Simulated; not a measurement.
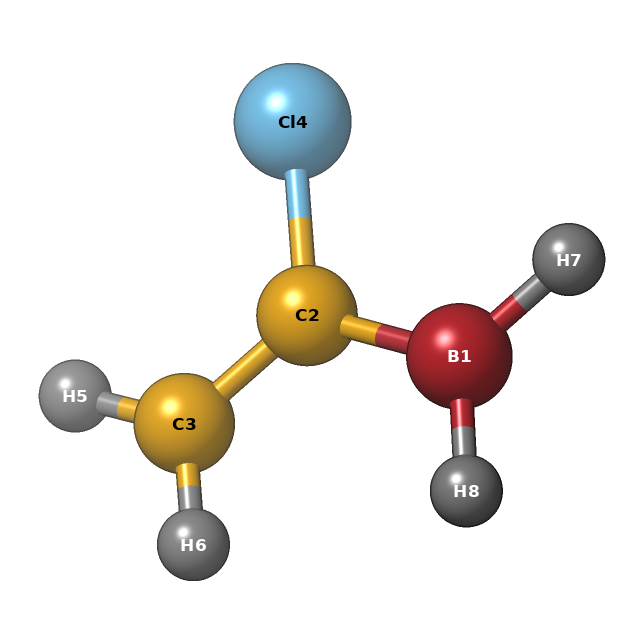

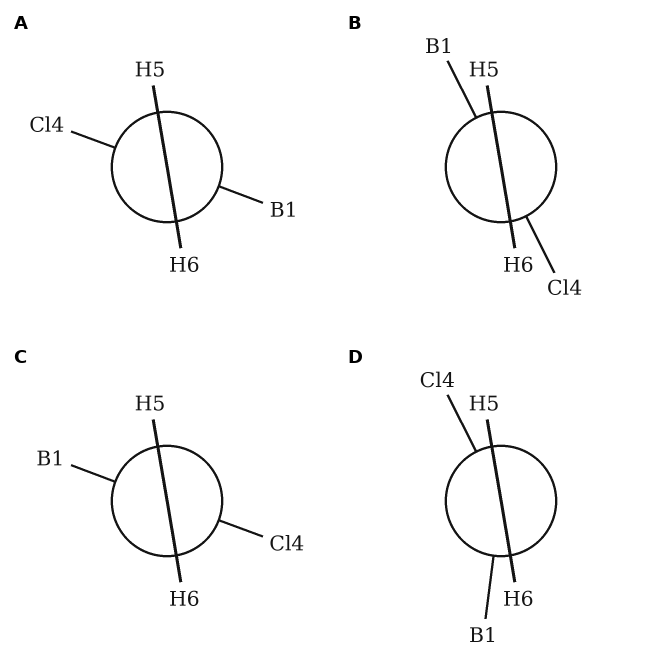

Depth is shown by fading: the farther an atom, the more it takes the colour of the background. Bonds that would overlap in a projection are set slightly apart. Computed geometry: PBE-D4/def2-SVP optimisation. No frequency run is at hand to confirm it as a minimum.

Question: Which Newman projection shows the view along C3–C2, with C3 in front?

Answer: D. The torsion angle H5–C3–C2–Cl4 is 0°, synperiplanar (eclipsed).

The calculation behind this (8 atoms in its input) took 7.5 s (wall time) on 2 threads of Intel Xeon 6975P-C. The host was shared, so the time is rough. The program was a development build.
